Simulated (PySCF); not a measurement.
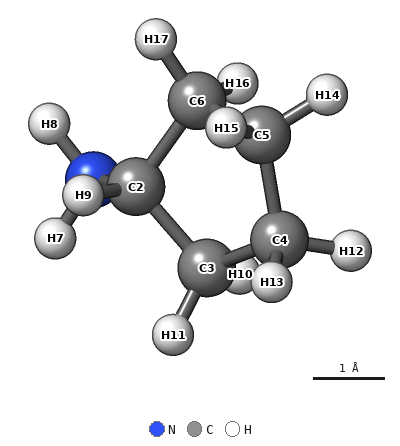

Fig. 1: The structure (ball-and-stick view, seen at a tilt; atoms are numbered from 1 in the order of the input). Bond lengths as drawn: C–C 1.53 to 1.54 Å, C–H 1.09 to 1.11 Å, C–N 1.45 Å and H–N 1.01 Å.

**Run report: C₅H₁₁N, NMR shielding calculation**

- system: C₅H₁₁N, SMILES NC1CCCC1
- method: GIAO mPW1PW91/pcSseg-1 NMR shielding, non-relativistic, IEF-PCM chloroform (PySCF 2.14.0)

The geometry comes from this level: GFN2-xTB. Figures and captions count atoms from 1; the log counts them from 0 in places.

**The input**
```
{"job": {"xc": "mPW1PW91", "basis": "pcSseg-1", "solvent": "chloroform", "kind": "nmr", "pop": false}, "charge": 0, "multiplicity": 1}
N      2.112782    -0.020130     0.627051
C      0.896840    -0.145917    -0.158553
C     -0.103884    -1.083776     0.526633
C     -1.494777    -0.612905     0.074226
C     -1.285447     0.754417    -0.601119
C      0.131050     1.176530    -0.219673
H      2.587504    -0.914679     0.687094
H      2.748205     0.638385     0.189119
H      1.086631    -0.500155    -1.189265
H      0.013854    -0.962429     1.603553
H      0.078912    -2.128848     0.279284
H     -2.165639    -0.527657     0.928186
H     -1.940877    -1.321294    -0.623838
H     -2.027909     1.485658    -0.284969
H     -1.357428     0.652308    -1.685190
H      0.148627     1.625687     0.773575
H      0.563062     1.880837    -0.929848
```

The first line tells a small driver script what to run in PySCF; the rest is the geometry in Å.

Hardware: 1 CPU thread, shared host.

Launch command:
```bash
OMP_NUM_THREADS=1 python <driver script> task.json out
```

**Output**
```
coarse grid: 13312 points
cycle   1  E = -251.7343529343  dE =  6.322e-01  |g| = 4.458e-01  |ddm| = 3.535e+00
cycle   2  E = -251.7211437553  dE =  1.321e-02  |g| = 5.199e-01  |ddm| = 8.589e-01
cycle   3  E = -251.7855227850  dE = -6.438e-02  |g| = 2.984e-02  |ddm| = 4.671e-01
cycle   4  E = -251.7856815259  dE = -1.587e-04  |g| = 9.631e-03  |ddm| = 3.256e-02
cycle   5  E = -251.7856970871  dE = -1.556e-05  |g| = 5.179e-03  |ddm| = 1.201e-02
cycle   6  E = -251.7857032131  dE = -6.126e-06  |g| = 4.099e-04  |ddm| = 4.365e-03
final grid: 126128 points
cycle   7  E = -251.8212330004  dE = -4.825e-05  |g| = 6.294e-03  |ddm| = 3.128e-02
cycle   8  E = -251.8212285207  dE =  4.480e-06  |g| = 7.744e-03  |ddm| = 1.245e-02
cycle   9  E = -251.8212432893  dE = -1.477e-05  |g| = 1.755e-04  |ddm| = 6.604e-03
cycle  10  E = -251.8212432945  dE = -5.203e-09  |g| = 1.049e-04  |ddm| = 2.634e-04
cycle  11  E = -251.8212432966  dE = -2.132e-09  |g| = 3.779e-05  |ddm| = 1.183e-04
cycle  12  E = -251.8212432969  dE = -3.075e-10  |g| = 3.740e-06  |ddm| = 2.883e-05
```

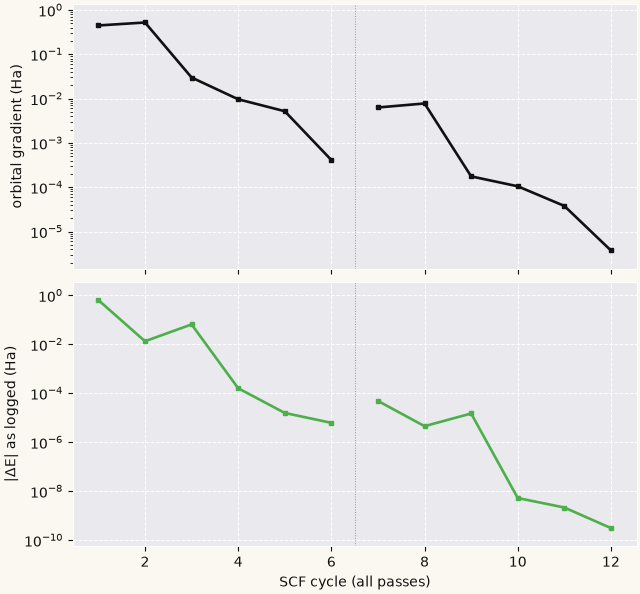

Fig. 2: Convergence of the self-consistent field: orbital gradient and size of the energy change against the SCF cycle. The dotted line marks the change from a coarse to the final integration grid. The first 6 cycles use a coarse grid, the final grid takes over at cycle 7, and the field converges after 12 cycles in all.

```
converged SCF energy = -251.8212432969

GIAO shielding tensors (ppm)
atom      isotropic    diamagn.    paramagn.     s11        s22        s33       span
  0 N      218.647     313.528     -94.881    189.359    216.509    250.072     60.713
  1 C      127.856     245.685    -117.829    103.500    126.185    153.883     50.384
  2 C      148.000     247.666     -99.667    116.257    151.333    176.410     60.153
  3 C      160.922     246.860     -85.937    128.367    174.863    179.537     51.170
  4 C      158.997     247.464     -88.466    128.555    172.353    176.084     47.529
  5 C      145.818     247.815    -101.997    118.881    148.013    170.561     51.680
  6 H       30.541      30.276       0.265     22.998     27.843     40.782     17.785
  7 H       30.503      30.297       0.206     22.956     27.755     40.796     17.840
  8 H       28.276      32.035      -3.759     23.943     28.025     32.860      8.917
  9 H       30.429      31.069      -0.639     26.020     29.792     35.476      9.456
 10 H       29.829      30.780      -0.951     25.293     28.286     35.908     10.615
 11 H       29.871      29.725       0.146     24.860     27.921     36.831     11.971
 12 H       29.995      29.848       0.147     24.793     28.056     37.137     12.343
 13 H       29.952      29.580       0.372     25.184     27.559     37.113     11.929
 14 H       30.074      30.468      -0.394     25.148     28.119     36.954     11.806
 15 H       30.546      31.211      -0.665     26.760     29.477     35.403      8.643
 16 H       29.967      30.875      -0.908     25.598     28.120     36.185     10.587
```

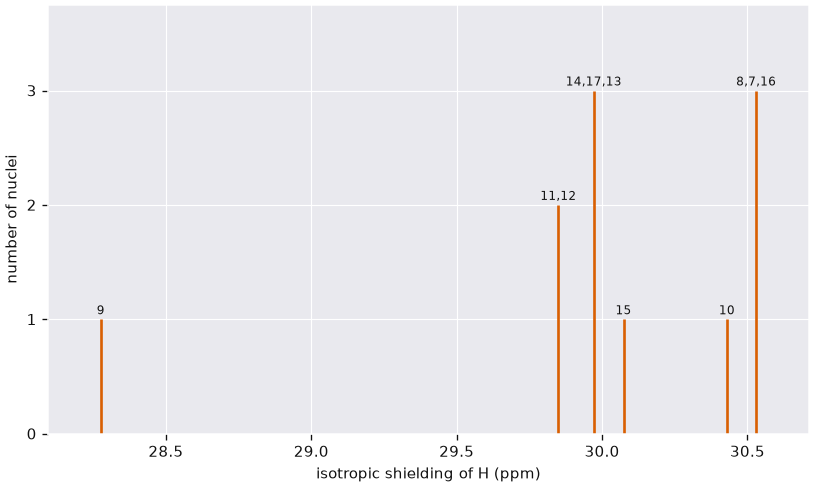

Fig. 3: Isotropic shieldings of the hydrogen nuclei in this fixed geometry, labelled by atom number; shielding grows to the right, so chemical shift grows to the left. The least shielded is H9 (28.3 ppm), the most shielded H16 (30.5 ppm).

**Summary**

| quantity | value |
| --- | --- |
| outcome | converged |
| total energy | −251.821243 hartree |
| HOMO | −6.81 eV |
| LUMO | 1.49 eV |
| dipole moment | 1.56 D |
| isotropic shielding, N | 218.6 ppm |
| isotropic shielding, C | 127.9 to 160.9 ppm |
| isotropic shielding, H | 28.3 to 30.5 ppm |
| wall time | 28 s |
| peak memory | 0.93 GiB |

Hardware: one thread of Arm Neoverse N1. The machine was shared with other jobs.
